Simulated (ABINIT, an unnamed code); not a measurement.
# TlH3 (Pm-3m): zone-centre phonons, part 3 of 4

Which modes does TlH3 (Pm-3m) have at the zone centre?

ABINIT 10.8.3; DFT LDA, scalar-relativistic, plane waves, HGH norm-conserving pseudopotentials.

So far. Step 2 (Relaxing the cell and atoms): The volume changes by -9.2 % from the cell with which this run began. Step 4 (Linear response at Γ): The acoustic modes at Γ come out as far as 0.3 cm⁻¹ from zero, where they should vanish, a small numerical error. The relaxed cell has a = 3.738 Å (conventional setting).

The structure was built from a prototype and need not be the compound's stable phase.

## 5. Modes with the sum rule

anaddb reads the merged derivatives and imposes the acoustic sum rule.

File anaddb.abi:

```
ddb_filepath "gamma_DDB"
output_file "anaddb.abo"
outdata_prefix "anaddb"
asr 1
chneut 1
enunit 2
eivec 1
nph1l 1
qph1l 0.0 0.0 0.0 1.0
```

File mrgddb.in:

```
gamma_DDB
merged
2
dfpt_gammao_DDB
gso_DDB
```

Run with:

```sh
$ mrgddb < mrgddb.in > mrgddb.log
$ OMP_NUM_THREADS=1 anaddb anaddb.abi > anaddb.log
```

anaddb.abo, the main output file:

```text
-outvars_anaddb: echo values of input variables ----------------------

 Miscellaneous information :
      enunit         2
       eivec         1
         asr         1
 First list of wavevector (reduced coord.) :
       nph1l         1
       qph1l
                     0.00000000E+00  0.00000000E+00  0.00000000E+00    1.000E+00

================================================================================

 read the DDB information and perform some checks

  ==== Info on the Cryst% object ====
 Real(R)+Recip(G) space primitive vectors, cartesian coordinates (Bohr,Bohr^-1):
 R(1)=  7.0634290  0.0000000  0.0000000  G(1)=  0.1415743  0.0000000  0.0000000
 R(2)=  0.0000000  7.0634290  0.0000000  G(2)=  0.0000000  0.1415743  0.0000000
 R(3)=  0.0000000  0.0000000  7.0634290  G(3)=  0.0000000  0.0000000  0.1415743
 Unit cell volume ucvol=  3.5240881E+02 bohr^3
 Angles (23,13,12)=  9.00000000E+01  9.00000000E+01  9.00000000E+01 degrees
 Time-reversal symmetry is present
 Reduced atomic positions [iatom, xred, symbol]:
    1)    0.0000000  0.0000000  0.0000000  Tl
    2)    0.5000000  0.0000000  0.0000000   H
    3)    0.0000000  0.5000000  0.0000000   H
    4)    0.0000000  0.0000000  0.5000000   H

 DDB file with 3 blocks has been read.

================================================================================

 Treat the first list of vectors

  Phonon wavevector (reduced coordinates) :  0.00000  0.00000  0.00000
 Phonon energies in Hartree :
   0.000000E+00  0.000000E+00  0.000000E+00  8.312318E-04  8.312318E-04
   8.312318E-04  1.711015E-03  1.711015E-03  1.711015E-03  6.802344E-03
   6.802344E-03  6.802344E-03
 Phonon energies in meV     :
-  0.000000E+00  0.000000E+00  0.000000E+00  2.261897E+01  2.261897E+01
-  2.261897E+01  4.655910E+01  4.655910E+01  4.655910E+01  1.851012E+02
-  1.851012E+02  1.851012E+02
 Phonon frequencies in cm-1    :
-  0.000000E+00  0.000000E+00  0.000000E+00  1.824343E+02  1.824343E+02
-  1.824343E+02  3.755245E+02  3.755245E+02  3.755245E+02  1.492942E+03
-  1.492942E+03  1.492942E+03
 Phonon frequencies in Thz     :
-  0.000000E+00  0.000000E+00  0.000000E+00  5.469242E+00  5.469242E+00
-  5.469242E+00  1.125794E+01  1.125794E+01  1.125794E+01  4.475727E+01
-  4.475727E+01  4.475727E+01
 Phonon energies in Kelvin  :
-  0.000000E+00  0.000000E+00  0.000000E+00  2.624822E+02  2.624822E+02
-  2.624822E+02  5.402959E+02  5.402959E+02  5.402959E+02  2.148010E+03
-  2.148010E+03  2.148010E+03

 Eigendisplacements
 (will be given, for each mode : in cartesian coordinates
   for each atom the real part of the displacement vector,
   then the imaginary part of the displacement vector - absolute values smaller than 1.0d-7 are set to zero)
  Mode number    1   Energy    0.000000E+00
 Attention : low frequency mode.
   (Could be unstable or acoustic mode)
-  1  0.00000000E+00  0.00000000E+00 -1.62632792E-03
-     0.00000000E+00  0.00000000E+00  0.00000000E+00
-  2  0.00000000E+00  0.00000000E+00 -1.62632802E-03
-     0.00000000E+00  0.00000000E+00  0.00000000E+00
-  3  0.00000000E+00  0.00000000E+00 -1.62632802E-03
-     0.00000000E+00  0.00000000E+00  0.00000000E+00
-  4  0.00000000E+00  0.00000000E+00 -1.62632797E-03
-     0.00000000E+00  0.00000000E+00  0.00000000E+00
  Mode number    2   Energy    0.000000E+00
 Attention : low frequency mode.
   (Could be unstable or acoustic mode)
-  1  0.00000000E+00  1.62632792E-03  0.00000000E+00
-     0.00000000E+00  0.00000000E+00  0.00000000E+00
-  2  0.00000000E+00  1.62632801E-03  0.00000000E+00
-     0.00000000E+00  0.00000000E+00  0.00000000E+00
-  3  0.00000000E+00  1.62632796E-03  0.00000000E+00
-     0.00000000E+00  0.00000000E+00  0.00000000E+00
-  4  0.00000000E+00  1.62632801E-03  0.00000000E+00
-     0.00000000E+00  0.00000000E+00  0.00000000E+00
  Mode number    3   Energy    0.000000E+00
 Attention : low frequency mode.
   (Could be unstable or acoustic mode)
-  1  1.62632792E-03  0.00000000E+00  0.00000000E+00
-     0.00000000E+00  0.00000000E+00  0.00000000E+00
-  2  1.62632796E-03  0.00000000E+00  0.00000000E+00
-     0.00000000E+00  0.00000000E+00  0.00000000E+00
-  3  1.62632801E-03  0.00000000E+00  0.00000000E+00
-     0.00000000E+00  0.00000000E+00  0.00000000E+00
-  4  1.62632801E-03  0.00000000E+00  0.00000000E+00
-     0.00000000E+00  0.00000000E+00  0.00000000E+00
  Mode number    4   Energy    8.312318E-04
-  1  0.00000000E+00  0.00000000E+00  1.87136430E-04
-     0.00000000E+00  0.00000000E+00  0.00000000E+00
-  2  0.00000000E+00  7.45131905E-07 -1.57359422E-02
-     0.00000000E+00  0.00000000E+00  0.00000000E+00
-  3  0.00000000E+00  3.06576380E-07 -1.57359422E-02
-     0.00000000E+00  0.00000000E+00  0.00000000E+00
-  4  0.00000000E+00  7.45131905E-07 -6.47438144E-03
-     0.00000000E+00  0.00000000E+00  0.00000000E+00
  Mode number    5   Energy    8.312318E-04
-  1  0.00000000E+00 -1.87136430E-04  0.00000000E+00
-     0.00000000E+00  0.00000000E+00  0.00000000E+00
-  2  0.00000000E+00  1.57359422E-02  7.45132302E-07
-     0.00000000E+00  0.00000000E+00  0.00000000E+00
-  3 -1.45584599E-07  6.47438144E-03  7.45132302E-07
-     0.00000000E+00  0.00000000E+00  0.00000000E+00
-  4 -1.45584599E-07  1.57359422E-02  3.06576543E-07
-     0.00000000E+00  0.00000000E+00  0.00000000E+00
  Mode number    6   Energy    8.312318E-04
-  1  1.87136430E-04  0.00000000E+00  0.00000000E+00
-     0.00000000E+00  0.00000000E+00  0.00000000E+00
-  2 -6.47438145E-03 -1.45586628E-07  0.00000000E+00
-     0.00000000E+00  0.00000000E+00  0.00000000E+00
-  3 -1.57359422E-02  0.00000000E+00  0.00000000E+00
-     0.00000000E+00  0.00000000E+00  0.00000000E+00
-  4 -1.57359422E-02 -1.45586628E-07  0.00000000E+00
-     0.00000000E+00  0.00000000E+00  0.00000000E+00
  Mode number    7   Energy    1.711015E-03
-  1  0.00000000E+00  0.00000000E+00  0.00000000E+00
-     0.00000000E+00  0.00000000E+00  0.00000000E+00
-  2  0.00000000E+00  1.03795075E-05  1.64963371E-02
-     0.00000000E+00  0.00000000E+00  0.00000000E+00
-  3 -1.71747716E-06  0.00000000E+00 -1.64963371E-02
-     0.00000000E+00  0.00000000E+00  0.00000000E+00
-  4  1.71747716E-06 -1.03795075E-05  0.00000000E+00
-     0.00000000E+00  0.00000000E+00  0.00000000E+00
  Mode number    8   Energy    1.711015E-03
-  1  0.00000000E+00  0.00000000E+00  0.00000000E+00
-     0.00000000E+00  0.00000000E+00  0.00000000E+00
-  2  0.00000000E+00  1.64963370E-02 -1.03792255E-05
-     0.00000000E+00  0.00000000E+00  0.00000000E+00
-  3  2.70808866E-06  0.00000000E+00  1.03792255E-05
-     0.00000000E+00  0.00000000E+00  0.00000000E+00
-  4 -2.70808866E-06 -1.64963370E-02  0.00000000E+00
-     0.00000000E+00  0.00000000E+00  0.00000000E+00
  Mode number    9   Energy    1.711015E-03
-  1  0.00000000E+00  0.00000000E+00  0.00000000E+00
-     0.00000000E+00  0.00000000E+00  0.00000000E+00
-  2  0.00000000E+00  2.70700750E-06 -1.71918072E-06
-     0.00000000E+00  0.00000000E+00  0.00000000E+00
-  3 -1.64963401E-02  0.00000000E+00  1.71918072E-06
-     0.00000000E+00  0.00000000E+00  0.00000000E+00
-  4  1.64963401E-02 -2.70700750E-06  0.00000000E+00
-     0.00000000E+00  0.00000000E+00  0.00000000E+00
  Mode number   10   Energy    6.802344E-03
-  1  0.00000000E+00  0.00000000E+00  6.41208582E-05
-     0.00000000E+00  0.00000000E+00  0.00000000E+00
-  2  0.00000000E+00  0.00000000E+00  4.67594154E-03
-     0.00000000E+00  0.00000000E+00  0.00000000E+00
-  3  0.00000000E+00  0.00000000E+00  4.67594154E-03
-     0.00000000E+00  0.00000000E+00  0.00000000E+00
-  4  0.00000000E+00  0.00000000E+00 -2.23538797E-02
-     0.00000000E+00  0.00000000E+00  0.00000000E+00
  Mode number   11   Energy    6.802344E-03
-  1  0.00000000E+00  6.41208582E-05  0.00000000E+00
-     0.00000000E+00  0.00000000E+00  0.00000000E+00
-  2  0.00000000E+00  4.67594154E-03  0.00000000E+00
-     0.00000000E+00  0.00000000E+00  0.00000000E+00
-  3  0.00000000E+00 -2.23538797E-02  0.00000000E+00
-     0.00000000E+00  0.00000000E+00  0.00000000E+00
-  4  0.00000000E+00  4.67594154E-03  0.00000000E+00
-     0.00000000E+00  0.00000000E+00  0.00000000E+00
  Mode number   12   Energy    6.802344E-03
-  1  6.41208582E-05  0.00000000E+00  0.00000000E+00
-     0.00000000E+00  0.00000000E+00  0.00000000E+00
-  2 -2.23538797E-02  0.00000000E+00  0.00000000E+00
-     0.00000000E+00  0.00000000E+00  0.00000000E+00
-  3  4.67594154E-03  0.00000000E+00  0.00000000E+00
-     0.00000000E+00  0.00000000E+00  0.00000000E+00
-  4  4.67594154E-03  0.00000000E+00  0.00000000E+00
-     0.00000000E+00  0.00000000E+00  0.00000000E+00

 Analysis of degeneracies and characters (maximum tolerance=1.00E-06 a.u.)
 For each vibration mode, or group of modes if degenerate,
 the characters are given for each symmetry operation (see the list in the log file).
 Symmetry characters of vibration mode #   1
       degenerate with vibration modes #   2 to    3
  3.0 -3.0 -1.0  1.0 -1.0  1.0 -1.0  1.0  1.0 -1.0 -1.0  1.0  1.0 -1.0 -1.0  1.0
  0.0 -0.0  0.0 -0.0 -0.0  0.0 -0.0  0.0  1.0 -1.0 -1.0  1.0 -1.0  1.0  1.0 -1.0
  0.0 -0.0 -0.0  0.0 -0.0  0.0  0.0 -0.0  1.0 -1.0  1.0 -1.0 -1.0  1.0 -1.0  1.0
 Symmetry characters of vibration mode #   4
       degenerate with vibration modes #   5 to    6
  3.0 -3.0 -1.0  1.0 -1.0  1.0 -1.0  1.0  1.0 -1.0 -1.0  1.0  1.0 -1.0 -1.0  1.0
  0.0 -0.0  0.0 -0.0 -0.0  0.0 -0.0  0.0  1.0 -1.0 -1.0  1.0 -1.0  1.0  1.0 -1.0
  0.0 -0.0 -0.0  0.0 -0.0  0.0  0.0 -0.0  1.0 -1.0  1.0 -1.0 -1.0  1.0 -1.0  1.0
 Symmetry characters of vibration mode #   7
       degenerate with vibration modes #   8 to    9
  3.0 -3.0 -1.0  1.0 -1.0  1.0 -1.0  1.0 -1.0  1.0  1.0 -1.0 -1.0  1.0  1.0 -1.0
  0.0 -0.0  0.0 -0.0 -0.0  0.0  0.0 -0.0 -1.0  1.0  1.0 -1.0  1.0 -1.0 -1.0  1.0
  0.0 -0.0 -0.0  0.0  0.0 -0.0  0.0 -0.0 -1.0  1.0 -1.0  1.0  1.0 -1.0  1.0 -1.0
 Symmetry characters of vibration mode #  10
       degenerate with vibration modes #  11 to   12
  3.0 -3.0 -1.0  1.0 -1.0  1.0 -1.0  1.0  1.0 -1.0 -1.0  1.0  1.0 -1.0 -1.0  1.0
 -0.0  0.0 -0.0  0.0  0.0 -0.0  0.0 -0.0  1.0 -1.0 -1.0  1.0 -1.0  1.0  1.0 -1.0
 -0.0  0.0  0.0 -0.0  0.0 -0.0 -0.0  0.0  1.0 -1.0  1.0 -1.0 -1.0  1.0 -1.0  1.0
-
```

No LO-TO term; unit eigenvectors of the mass-weighted matrix, from anaddb's displacements. Modes at Γ, with each element's share of the kinetic energy:

```
mode  frequency (cm⁻¹)  symmetry  Tl %  H %
   1               0.0  acoustic    99    1
   2               0.0  acoustic    99    1
   3               0.0  acoustic    99    1
   4             182.4       T1u     1   99
   5             182.4       T1u     1   99
   6             182.4       T1u     1   99
   7             375.5       T2u     0  100
   8             375.5       T2u     0  100
   9             375.5       T2u     0  100
  10            1492.9       T1u     0  100
  11            1492.9       T1u     0  100
  12            1492.9       T1u     0  100
```

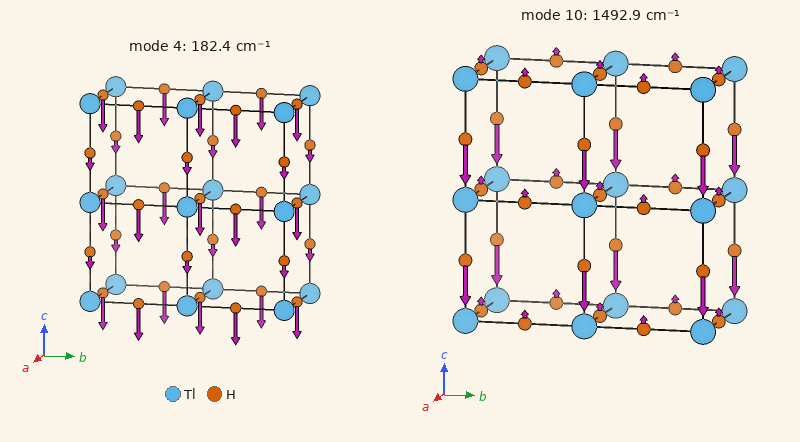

Displacement patterns of modes 4 and 10 at Γ; arrows are exaggerated. 1×2×2 cells are drawn. Some periodic images of atoms are drawn too.

The rule moves no optical mode by more than 0.1 cm⁻¹.

(Continued in part 4 of 4.)

[Host names and launcher messages were left out of these logs when they were recorded.]

[Logs are printed without paths, hosts, clocks, repeated set-up lines and the standing remarks that a program may print on its own settings, such as how far it seeks lower states.]

[Hosts, paths, dates, database ids (printed as entryN), source tags and the programs' standing remarks are cut or masked in the printed files.]
